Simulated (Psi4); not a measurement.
# Frequency calculation of B2H5Cl

System: B2H5Cl (diborane mono Cl).
Method: PBE0/cc-pVDZ, RKS (Psi4 1.11).

The geometry was optimised with PBE0/cc-pVDZ.

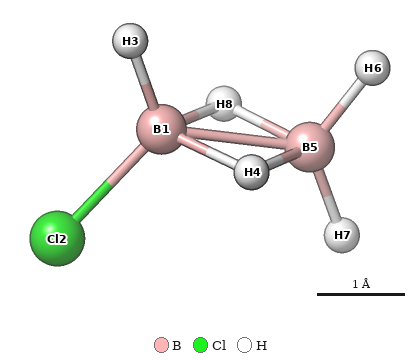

The structure as given in the input (ball-and-stick view, seen at a tilt; atoms are numbered from 1 in the order of the input). Bond lengths as drawn: B–B 1.77 Å, B–Cl 1.78 Å and B–H 1.20 to 1.35 Å.

Input file (run.py)
```python
import numpy as np
from ase.calculators.psi4 import Psi4
from ase import Atoms
from ase.vibrations import Vibrations

atoms = Atoms(['B', 'Cl', 'H', 'H', 'B', 'H', 'H', 'H'], positions=[
    [-0.629686, -0.095543, 0.587926],
    [-0.179291, -0.818673, 2.149301],
    [-1.770507, 0.229204, 0.406598],
    [0.174515, 0.943556, 0.282935],
    [0.554723, 0.158452, -0.704136],
    [0.142345, 0.654319, -1.717601],
    [1.698651, -0.162978, -0.532659],
    [-0.226354, -0.869102, -0.440863],
])
calc = Psi4(atoms=atoms, method='pbe0', basis='cc-pVDZ', memory='1600MB', num_threads=1, charge=0, multiplicity=1, label='psi4-calc', reference='rks')
atoms.calc = calc

vib = Vibrations(atoms, delta=0.01)
vib.run()
vib.summary()
```

Hardware: 1 thread of Intel Xeon (Granite Rapids), 128 GiB of memory available, shared host.

Launched with:
```bash
python run.py
```

The program's output
```
gradient() will perform analytic gradient computation.

   => Loading Basis Set <=

    Name: CC-PVDZ
    Role: ORBITAL
    Keyword: BASIS

         ---------------------------------------------------------
                                   SCF
                              RKS Reference
                        1 Threads,   1525 MiB Core
         ---------------------------------------------------------

  ==> Geometry <==

    Molecular point group: c1
    Full point group: C1

    Geometry (in Angstrom), charge = 0, multiplicity = 1:

       Center              X                  Y                   Z               Mass
    ------------   -----------------  -----------------  -----------------  -----------------
         B           -0.515604356128     0.341918609233    -0.570803281609    11.009305360000
         CL          -0.065209356128    -0.381211390767     0.990571718391    34.968852682000
         H           -1.656425356128     0.666665609233    -0.752131281609     1.007825032230
         H            0.288596643872     1.381017609233    -0.875794281609     1.007825032230
         B            0.668804643872     0.595913609233    -1.862865281609    11.009305360000
         H            0.256426643872     1.091780609233    -2.876330281609     1.007825032230
         H            1.812732643872     0.274483609233    -1.691388281609     1.007825032230
         H           -0.112272356128    -0.431640390767    -1.589592281609     1.007825032230

  Running in c1 symmetry.

  Rotational constants: A =      1.20662  B =      0.15668  C =      0.14338 [cm^-1]
  Rotational constants: A =  36173.55165  B =   4697.20563  C =   4298.33376 [MHz]
  Nuclear repulsion =   82.595047433637987

  Charge       = 0
  Multiplicity = 1
  Electrons    = 32
  Nalpha       = 16
  Nbeta        = 16

  ==> Algorithm <==

  SCF Algorithm Type is DF.
  DIIS enabled.
  MOM disabled.
  Fractional occupation disabled.
  Guess Type is SAD.
  Energy threshold   = 1.00e-08
  Density threshold  = 1.00e-08
  Integral threshold = 1.00e-12

  ==> Primary Basis <==

  Basis Set: CC-PVDZ
    Blend: CC-PVDZ
    Number of shells: 35
    Number of basis functions: 71
    Number of Cartesian functions: 74
    Spherical Harmonics?: true
    Max angular momentum: 2

  ==> DFT Potential <==

   => LibXC <=

    Version 7.1.2

   => Composite Functional: PBE0 <=

    PBE0 Hyb-GGA Exchange-Correlation Functional

    Deriv               =              1
    GGA                 =           TRUE
    Meta                =          FALSE

    Exchange Hybrid     =           TRUE
    MP2 Hybrid          =          FALSE

   => Exchange Functionals <=

    0.7500   Perdew, Burke & Ernzerhof

   => Exact (HF) Exchange <=

    0.2500               HF

   => Correlation Functionals <=

    1.0000   Perdew, Burke & Ernzerhof

   => LibXC Density Thresholds  <==

    XC_HYB_GGA_XC_PBEH:  1.00E-15

   => Molecular Quadrature <=

    Radial Scheme          =       TREUTLER
    Pruning Scheme         =           NONE
    Nuclear Scheme         =       TREUTLER

    Blocking Scheme        =         OCTREE
    BS radius alpha        =              1
    Pruning alpha          =              1
    Radial Points          =             75
    Spherical Points       =            302
    Total Points           =         171052
    Total Blocks           =           1338
    Max Points             =            256
    Max Functions          =             71
    Weights Tolerance      =       1.00E-15

   => Loading Basis Set <=

    Name: (CC-PVDZ AUX)
    Role: JKFIT
    Keyword: DF_BASIS_SCF

  ==> Integral Setup <==

  DFHelper Memory: AOs need 0.016 GiB; user supplied 0.785 GiB.
  SCF_SUBTYPE=INCORE selected. In-core MEM_DF algorithm will be used.
  Using in-core AOs.

  ==> MemDFJK: Density-Fitted J/K Matrices <==

    J tasked:                   Yes
    K tasked:                   Yes
    wK tasked:                   No
    Memory [MiB]:               804
    Algorithm:                 Core
    Schwarz Cutoff:           1E-12
    Mask sparsity (%):       0.0000
    Fitting Condition:        1E-10

   => Auxiliary Basis Set <=

  Basis Set: (CC-PVDZ AUX)
    Blend: CC-PVDZ-JKFIT
    Number of shells: 129
    Number of basis functions: 367
    Number of Cartesian functions: 417
    Spherical Harmonics?: true
    Max angular momentum: 3

  Cached 100.0% of DFT collocation blocks in 0.332 [GiB].

  Minimum eigenvalue in the overlap matrix is 4.5020961931E-03.
  Reciprocal condition number of the overlap matrix is 7.4662384412E-04.
    Using symmetric orthogonalization.

  ==> Pre-Iterations <==

  SCF Guess: Superposition of Atomic Densities via on-the-fly atomic UHF (no occupation information).

   -------------------------
    Irrep   Nso     Nmo
   -------------------------
     A         71      71
   -------------------------
    Total      71      71
   -------------------------

  ==> Iterations <==

                           Total Energy        Delta E     RMS |[F,P]|

   @DF-RKS iter SAD:  -512.33886692309341   -5.12339e+02   0.00000e+00
   @DF-RKS iter   1:  -512.59063971521766   -2.51773e-01   5.24769e-03 DIIS/ADIIS
   @DF-RKS iter   2:  -512.62223418981375   -3.15945e-02   4.49954e-03 DIIS/ADIIS
   @DF-RKS iter   3:  -512.69391928598475   -7.16851e-02   6.09946e-04 DIIS/ADIIS
   @DF-RKS iter   4:  -512.69491411056060   -9.94825e-04   1.75695e-04 DIIS/ADIIS
   @DF-RKS iter   5:  -512.69500482582714   -9.07153e-05   3.79097e-05 DIIS
   @DF-RKS iter   6:  -512.69500962342192   -4.79759e-06   8.53810e-06 DIIS
   @DF-RKS iter   7:  -512.69500987717788   -2.53756e-07   1.60214e-06 DIIS
   @DF-RKS iter   8:  -512.69500988526386   -8.08598e-09   3.34139e-07 DIIS
   @DF-RKS iter   9:  -512.69500988565665   -3.92788e-10   6.87630e-08 DIIS
   @DF-RKS iter  10:  -512.69500988567324   -1.65983e-11   1.17631e-08 DIIS
   @DF-RKS iter  11:  -512.69500988567324    0.00000e+00   2.01872e-09 DIIS
  Energy and wave function converged.

  ==> Post-Iterations <==

   Electrons on quadrature grid:
      Ntotal   =   32.0000153864 ; deviation = 1.539e-05

    Orbital Energies [Eh]
    ---------------------

    Doubly Occupied:

       1A   -101.712341     2A     -9.529189     3A     -7.261684
       4A     -7.255820     5A     -7.254596     6A     -6.869155
       7A     -6.816192     8A     -0.859142     9A     -0.688638
      10A     -0.489910    11A     -0.461964    12A     -0.428149
      13A     -0.410914    14A     -0.363122    15A     -0.337902
      16A     -0.320900

    Virtual:

      17A     -0.038672    18A      0.045525    19A      0.088550
      20A      0.108803    21A      0.125561    22A      0.161327
      23A      0.167464    24A      0.227543    25A      0.245008
      26A      0.272736    27A      0.274585    28A      0.291662
      29A      0.330890    30A      0.382596    31A      0.478910
      32A      0.489281    33A      0.514304    34A      0.538936
      35A      0.544830    36A      0.580773    37A      0.608349
      38A      0.608364    39A      0.628413    40A      0.668224
      41A      0.677552    42A      0.705734    43A      0.730128
      44A      0.758949    45A      0.864297    46A      0.938060
      47A      0.946957    48A      1.013070    49A      1.073051
      50A      1.116419    51A      1.153380    52A      1.190214
      53A      1.201968    54A      1.278391    55A      1.344445
      56A      1.381688    57A      1.449437    58A      1.546107
      59A      1.599952    60A      1.732758    61A      1.836146
      62A      1.960369    63A      1.981511    64A      2.009786
      65A      2.014939    66A      2.053218    67A      2.107100
      68A      2.168393    69A      2.263169    70A      2.359197
      71A      2.445162

    Final Occupation by Irrep:
              A
    DOCC [    16 ]
    NA   [    16 ]
    NB   [    16 ]

  @DF-RKS Final Energy:  -512.69500988567324

   => Energetics <=

    Nuclear Repulsion Energy =             82.5950474336379870
    One-Electron Energy =                -868.0908666105792690
    Two-Electron Energy =                 301.5329110140738749
    DFT Exchange-Correlation Energy =     -28.7321017228058473
    Empirical Dispersion Energy =           0.0000000000000000
    VV10 Nonlocal Energy =                  0.0000000000000000
    Total Energy =                       -512.6950098856732438

Computation Completed

Properties will be evaluated at   0.000000,   0.000000,   0.000000 [a0]

Properties computed using the SCF density matrix

 Multipole Moments:

 ------------------------------------------------------------------------------------
     Multipole            Electronic (a.u.)      Nuclear  (a.u.)        Total (a.u.)
 ------------------------------------------------------------------------------------

 L = 1.  Multiply by 2.5417464519 to convert [e a0] to [Debye]
 Dipole X            :         -0.5381287            0.4658186           -0.0723100
 Dipole Y            :         -2.0866330            2.2504266            0.1637937
 Dipole Z            :          5.5142864           -5.8843426           -0.3700562
 Magnitude           :                                                    0.4110945

 ------------------------------------------------------------------------------------

	total time  =          4 seconds =       0.07 minutes

         ------------------------------------------------------------
                                   SCF GRAD
         ------------------------------------------------------------

  ==> Geometry <==

    Molecular point group: c1
    Full point group: C1

    Geometry (in Angstrom), charge = 0, multiplicity = 1:

       Center              X                  Y                   Z               Mass
    ------------   -----------------  -----------------  -----------------  -----------------
         B           -0.515604356128     0.341918609233    -0.570803281609    11.009305360000
         CL          -0.065209356128    -0.381211390767     0.990571718391    34.968852682000
         H           -1.656425356128     0.666665609233    -0.752131281609     1.007825032230
         H            0.288596643872     1.381017609233    -0.875794281609     1.007825032230
         B            0.668804643872     0.595913609233    -1.862865281609    11.009305360000
         H            0.256426643872     1.091780609233    -2.876330281609     1.007825032230
         H            1.812732643872     0.274483609233    -1.691388281609     1.007825032230
         H           -0.112272356128    -0.431640390767    -1.589592281609     1.007825032230

  Nuclear repulsion =   82.595047433637987

  ==> Basis Set <==

  Basis Set: CC-PVDZ
    Blend: CC-PVDZ
    Number of shells: 35
    Number of basis functions: 71
    Number of Cartesian functions: 74
    Spherical Harmonics?: true
    Max angular momentum: 2

  ==> DFJKGrad: Density-Fitted SCF Gradients <==

    Gradient:                    1
    J tasked:                  Yes
    K tasked:                  Yes
    wK tasked:                  No
    Integrals threads:           1
    Memory [MiB]:             1144
    Schwarz Cutoff:          1E-12
    Fitting Condition:       1E-10

   => Auxiliary Basis Set <=

  Basis Set: (CC-PVDZ AUX)
    Blend: CC-PVDZ-JKFIT
    Number of shells: 129
    Number of basis functions: 367
    Number of Cartesian functions: 417
    Spherical Harmonics?: true
    Max angular momentum: 3

  ==> DFT Potential <==

   => LibXC <=

    Version 7.1.2

   => Composite Functional: PBE0 <=

    PBE0 Hyb-GGA Exchange-Correlation Functional

    Deriv               =              1
    GGA                 =           TRUE
    Meta                =          FALSE

    Exchange Hybrid     =           TRUE
    MP2 Hybrid          =          FALSE

   => Exchange Functionals <=

    0.7500   Perdew, Burke & Ernzerhof

   => Exact (HF) Exchange <=

    0.2500               HF

   => Correlation Functionals <=

    1.0000   Perdew, Burke & Ernzerhof

   => LibXC Density Thresholds  <==

    XC_HYB_GGA_XC_PBEH:  1.00E-15

   => Molecular Quadrature <=

    Radial Scheme          =       TREUTLER
    Pruning Scheme         =           NONE
    Nuclear Scheme         =       TREUTLER

    Blocking Scheme        =         OCTREE
    BS radius alpha        =              1
    Pruning alpha          =              1
    Radial Points          =             75
    Spherical Points       =            302
    Total Points           =         171052
    Total Blocks           =           1338
    Max Points             =            256
    Max Functions          =             71
    Weights Tolerance      =       1.00E-15

  -Total Gradient:
     Atom            X                  Y                   Z
    ------   -----------------  -----------------  -----------------
       1        0.000408324409    -0.000806668941    -0.000730354000
       2       -0.000158348904     0.000003772317    -0.000234671626
       3       -0.000054284048    -0.000010687809    -0.000097903204
       4        0.000062973787    -0.000195385077    -0.000121858314
       5        0.000102916125     0.000137671092    -0.000463450411
       6       -0.000011748876     0.000235369545     0.000056341319
       7        0.000155064201     0.000054000561    -0.000034218685
       8       -0.000507174739     0.000587104297     0.001614057004

	total time  =          1 seconds =       0.02 minutes
```

Standard output
```
Memory set to   1.490 GiB by Python driver.
  Threads set to 1 by Python driver.

  Memory set to   1.490 GiB by Python driver.
  Threads set to 1 by Python driver.
---------------------
  #    meV     cm^-1
---------------------
  0    0.6i      4.7i
  1    0.1i      0.6i
  2    0.0i      0.3i
  3    0.0i      0.2i
  4    0.2       2.0
  5    0.7       5.5
  6   26.4     213.2
  7   60.5     487.8
  8   68.4     551.6
  9   93.1     750.7
 10  102.3     825.0
 11  109.0     879.0
 12  112.9     910.7
 13  115.1     928.1
 14  127.7    1029.9
 15  133.2    1074.0
 16  142.1    1146.0
 17  206.2    1663.2
 18  221.1    1783.0
 19  257.6    2077.3
 20  271.8    2191.8
 21  325.3    2624.0
 22  333.0    2686.0
 23  339.1    2735.4
---------------------
Zero-point energy: 1.523 eV
```

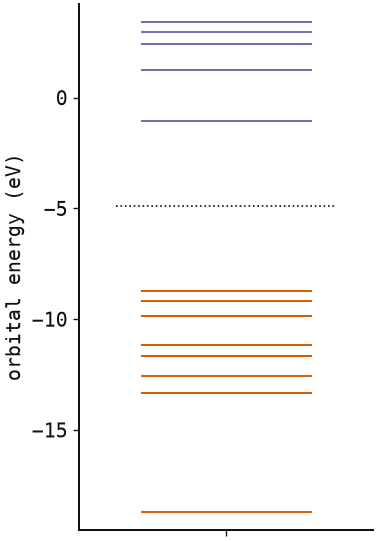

Orbital energies near the frontier; the dotted line parts filled from empty levels, and levels within 0.02 eV of each other stand side by side. Highest filled −8.74 eV, lowest empty −1.05 eV, 7.69 eV apart.

Summary

- outcome: converged
- total energy: −512.695026 hartree
- basis functions: 71
- HOMO: −8.74 eV
- LUMO: −1.05 eV
- dipole moment: 1.03 D
- wall time: 4.6 min
- peak memory: 1.7 GiB
